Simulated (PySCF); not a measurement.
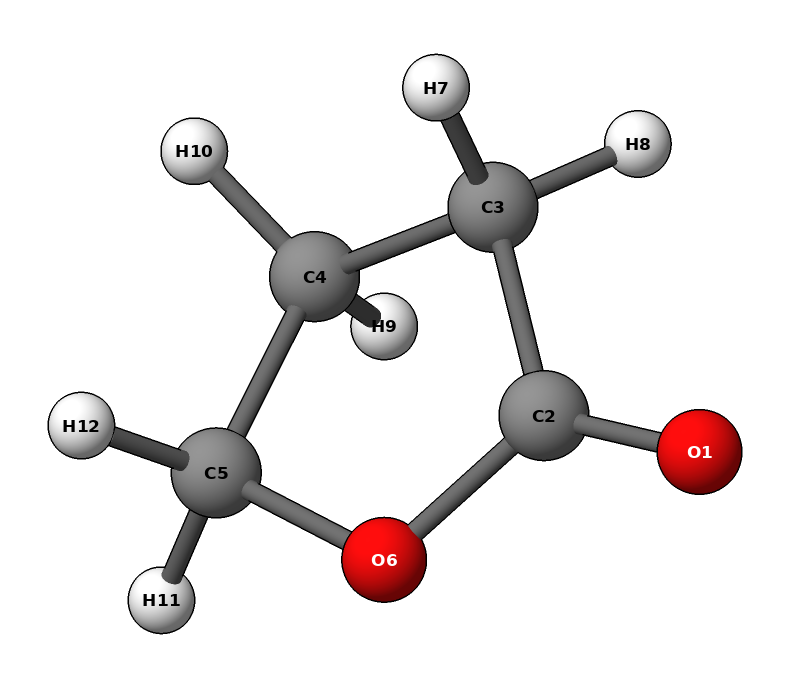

The questions are on isotropic NMR shieldings of the C atoms. Computed geometry: GFN2-xTB optimisation. No frequency run is at hand to confirm it as a minimum. Level of theory: GIAO PBE0/pcSseg-1 NMR shielding, non-relativistic, gas phase (PySCF 2.14.0).

Give the isotropic NMR shieldings of the C atoms atom by atom.

```
atom  σ (ppm)
  C2      7.7
  C3    156.7
  C4    161.3
  C5    117.5
```

Cost: the PBE0/pcSseg-1 NMR shielding run behind this (12 atoms in its input) took 11 s on one thread (processor not recorded).
